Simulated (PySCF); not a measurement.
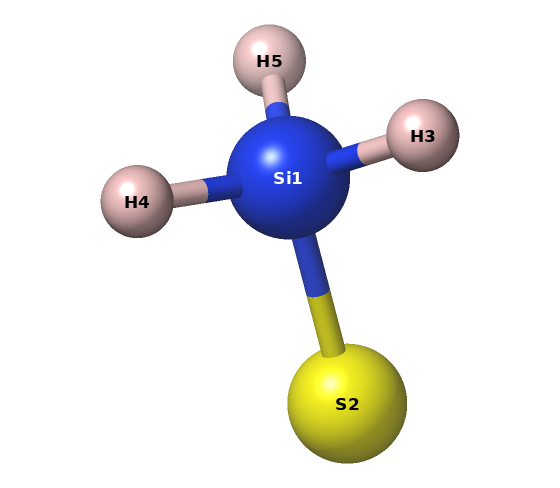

Charge 0, doublet. Computed geometry: GFN2-xTB optimisation. No frequency run is at hand to confirm it as a minimum. Level of theory: UKS B3LYP, pcH-1 on H S Si, non-relativistic (PySCF 2.14.0).

Give the isotropic hyperfine couplings (Fermi-contact term alone) of Si1, S2, H3, H4, H5.

```csv
atom,isotope,a_iso (MHz)
Si1,29Si,30.2
S2,33S,11.0
H3,1H,62.8
H4,1H,−3.0
H5,1H,80.2
```

The run warned: orbitally degenerate or nearly so: second-order g, spin-orbit hyperfine and D do not apply.

The geometry is semi-empirical. Around Si such bond lengths and angles can be off by a tenth of an ångström or more and by several degrees, and values that hang on the shape move with them.

Time and hardware: the PySCF run behind this (5 atoms in its input) needed 19 s on one thread (processor not recorded).
